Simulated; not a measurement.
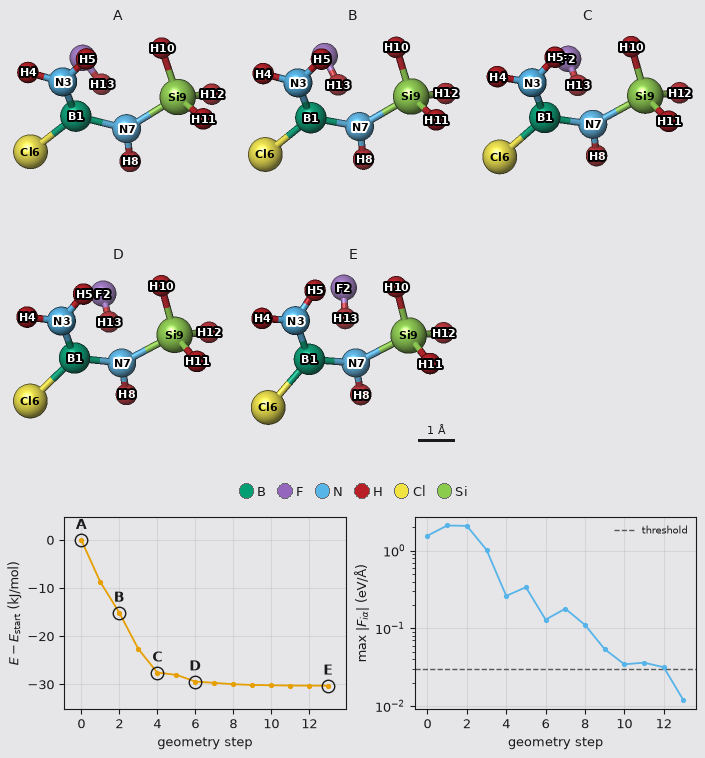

Frames of a relaxation of BSiN₂H₇ClF, marked on the history of the run. The picture is a ball-and-stick view, seen from a free direction.

The run was meant to prepare an end point of a later path (reaction) calculation, from a guessed geometry; whether the relaxed structure still is that end point isn't judged here.

The calculation used RKS PBE0-D4/def2-SVP. Settings: no spin polarisation; force threshold 0.03 eV/Å; at most 50 steps.

Q: Describe the path.

A: The largest move after the best rigid fit is that of F2, 0.80 Å. By element the largest moves are F 0.80 Å, Cl 0.78 Å, H 0.47 Å, N 0.29 Å, B 0.17 Å, Si 0.13 Å. Some distances before and after: B1–N7 1.496 → 1.444 Å, N7–Si9 1.744 → 1.770 Å, F2–H13 0.924 → 0.944 Å, Si9–H10 1.494 → 1.487 Å. Bond angles that change, for instance: H8–N7–Si9 119.5° → 115.0°, N7–Si9–H11 113.5° → 111.2°. Among other motions, groups turn about B1–N7 by about 25°. The energy falls by 30.3 kJ/mol in 13 geometry steps. The largest force component goes from 1.6 to 0.012 eV/Å. The run took 39 s on 4 threads of Arm Neoverse V1, on a shared host, peak memory 0.3 GiB. From step 0 to 2: F2 moves most (0.37 Å), energy −15.1 kJ/mol. From step 2 to 4: F2 moves most (0.26 Å), energy −12.4 kJ/mol. From step 4 to 6: Cl6 moves most (0.22 Å), energy −1.85 kJ/mol. From step 6 to 13: Cl6 moves most (0.31 Å), energy −0.86 kJ/mol.

| step | E − E(0), kJ/mol | largest force component, eV/Å |
| --- | --- | --- |
| 0 | 0.00 | 1.5594 |
| 1 | -8.71 | 2.1138 |
| 2 | -15.11 | 2.0908 |
| 3 | -22.62 | 1.0274 |
| 4 | -27.54 | 0.2625 |
| 5 | -28.00 | 0.3394 |
| 6 | -29.39 | 0.1298 |
| 7 | -29.67 | 0.1797 |
| 8 | -29.95 | 0.1110 |
| 9 | -30.11 | 0.0541 |
| 10 | -30.17 | 0.0346 |
| 11 | -30.23 | 0.0363 |
| 12 | -30.25 | 0.0316 |
| 13 | -30.25 | 0.0119 |

Limits of the set-up: the start holds two separate molecules, 2.3 Å apart at their closest, whose relative position is a soft coordinate.
